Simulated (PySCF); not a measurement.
NMR shielding calculation of C5H8O

C5H8O, SMILES C=CCCC=O, computed with GIAO PBE0/pcSseg-1 NMR shielding, non-relativistic, gas phase (PySCF 2.14.0).

The geometry comes from this level: PBE0-D3(BJ)/def2-SVP. Figures and captions count atoms from 1; the log counts them from 0 in places.

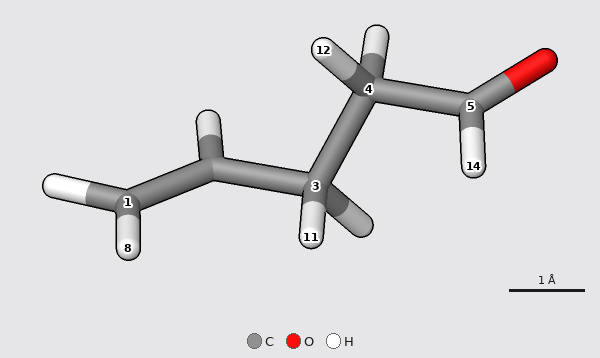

Fig. 1: The structure as given in the input (stick view, seen at a tilt; atoms are numbered from 1 in the order of the input).

Input:
```
{"job": {"xc": "PBE0", "basis": "pcSseg-1", "kind": "nmr", "pop": false}, "charge": 0, "multiplicity": 1}
C      2.426543     0.443070     0.337234
C      1.407061    -0.409905     0.234883
C      0.130688    -0.143598    -0.498572
C     -1.091620    -0.178222     0.422426
C     -2.375475     0.137586    -0.292854
O     -3.395419    -0.485913    -0.182569
H      3.330592     0.188109     0.896103
H      2.396787     1.429103    -0.138424
H      1.479208    -1.386921     0.730600
H      0.000213    -0.901828    -1.291882
H      0.191033     0.834215    -1.005797
H     -0.966034     0.585730     1.212329
H     -1.207969    -1.151778     0.923195
H     -2.326287     1.039878    -0.962249
```

The first line tells a small driver script what to run in PySCF; the rest is the geometry in Å.

Run on 1 CPU thread, shared host.

Launched with:
```bash
OMP_NUM_THREADS=1 python <driver script> task.json out
```

The program's output:
```
coarse grid: 11480 points
cycle   1  E = -270.0102967120  dE =  6.628e-01  |g| = 7.706e-01  |ddm| = 3.209e+00
cycle   2  E = -269.6462399242  dE =  3.641e-01  |g| = 1.573e+00  |ddm| = 2.070e+00
cycle   3  E = -270.1292610806  dE = -4.830e-01  |g| = 1.442e-01  |ddm| = 1.588e+00
cycle   4  E = -270.1339222922  dE = -4.661e-03  |g| = 5.371e-02  |ddm| = 1.554e-01
cycle   5  E = -270.1345888144  dE = -6.665e-04  |g| = 1.123e-02  |ddm| = 4.951e-02
cycle   6  E = -270.1346115863  dE = -2.277e-05  |g| = 5.148e-03  |ddm| = 1.069e-02
cycle   7  E = -270.1346175063  dE = -5.920e-06  |g| = 1.615e-03  |ddm| = 4.735e-03
final grid: 110224 points
cycle   8  E = -270.1816446462  dE = -1.108e-05  |g| = 1.204e-02  |ddm| = 2.353e-02
cycle   9  E = -270.1815745035  dE =  7.014e-05  |g| = 2.278e-02  |ddm| = 2.342e-02
cycle  10  E = -270.1816730200  dE = -9.852e-05  |g| = 2.220e-03  |ddm| = 1.631e-02
cycle  11  E = -270.1816741283  dE = -1.108e-06  |g| = 1.766e-04  |ddm| = 1.630e-03
cycle  12  E = -270.1816741322  dE = -3.844e-09  |g| = 1.250e-04  |ddm| = 2.400e-04
cycle  13  E = -270.1816741360  dE = -3.767e-09  |g| = 3.199e-05  |ddm| = 1.125e-04
cycle  14  E = -270.1816741362  dE = -2.507e-10  |g| = 7.612e-06  |ddm| = 3.404e-05
```

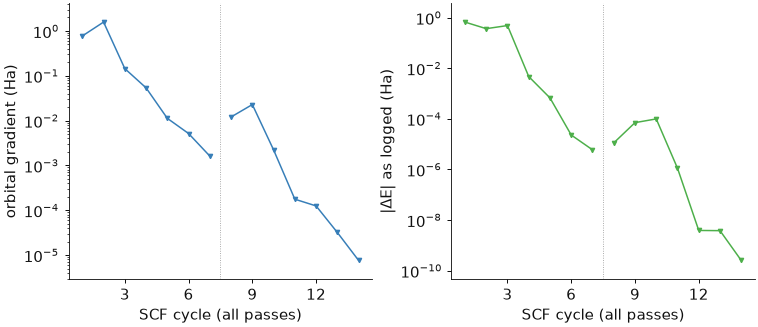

Fig. 2: Convergence of the self-consistent field: orbital gradient and size of the energy change against the SCF cycle. The dotted line marks the change from a coarse to the final integration grid. The first 7 cycles use a coarse grid, the final grid takes over at cycle 8, and the field converges after 14 cycles in all.

```
converged SCF energy = -270.1816741362

GIAO shielding tensors (ppm)
atom      isotropic    diamagn.    paramagn.     s11        s22        s33       span
  0 C       60.467     254.021    -193.554    -52.671     80.996    153.076    205.747
  1 C       37.972     255.756    -217.783    -87.084     46.949    154.052    241.136
  2 C      152.552     248.982     -96.430    142.494    146.631    168.532     26.038
  3 C      136.074     251.159    -115.085    115.555    126.317    166.350     50.795
  4 C      -19.701     248.079    -267.780   -114.855    -30.904     86.655    201.509
  5 O     -378.831     394.125    -772.956  -1012.678   -461.788    337.973   1350.650
  6 H       25.907      28.263      -2.355     23.184     24.891     29.646      6.463
  7 H       25.747      30.921      -5.174     22.529     25.263     29.450      6.921
  8 H       25.223      30.997      -5.774     23.163     24.459     28.048      4.885
  9 H       29.148      30.979      -1.831     25.668     27.608     34.170      8.502
 10 H       28.955      32.551      -3.596     25.966     28.030     32.870      6.904
 11 H       29.313      30.922      -1.610     26.544     28.480     32.914      6.370
 12 H       29.105      31.560      -2.455     26.064     28.811     32.439      6.375
 13 H       21.561      27.513      -5.952     19.699     19.996     24.987      5.288
```

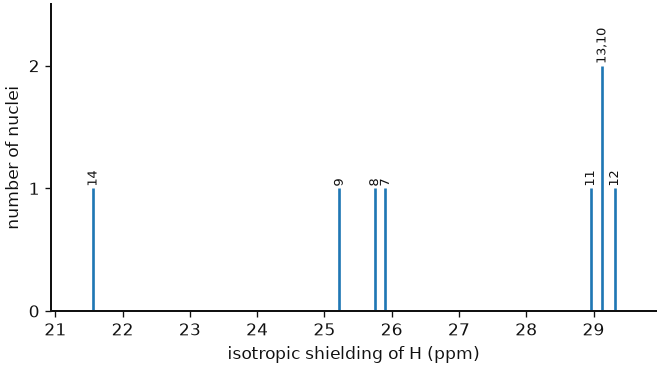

Fig. 3: Isotropic shieldings of the hydrogen nuclei in this fixed geometry, labelled by atom number; shielding grows to the right, so chemical shift grows to the left. The least shielded is H14 (21.6 ppm), the most shielded H12 (29.3 ppm).

Summary:

```json
{"quantity": "outcome", "value": "converged"}
{"quantity": "total energy", "value": "−270.181674 hartree"}
{"quantity": "HOMO", "value": "−7.37 eV"}
{"quantity": "LUMO", "value": "−0.72 eV"}
{"quantity": "dipole moment", "value": "2.65 D"}
{"quantity": "isotropic shielding, C", "value": "−19.7 to 152.6 ppm"}
{"quantity": "isotropic shielding, O", "value": "−378.8 ppm"}
{"quantity": "isotropic shielding, H", "value": "21.6 to 29.3 ppm"}
{"quantity": "wall time", "value": "9.4 s"}
{"quantity": "peak memory", "value": "0.71 GiB"}
```

Hardware used: one thread of Arm Neoverse V2. The machine was shared with other jobs.
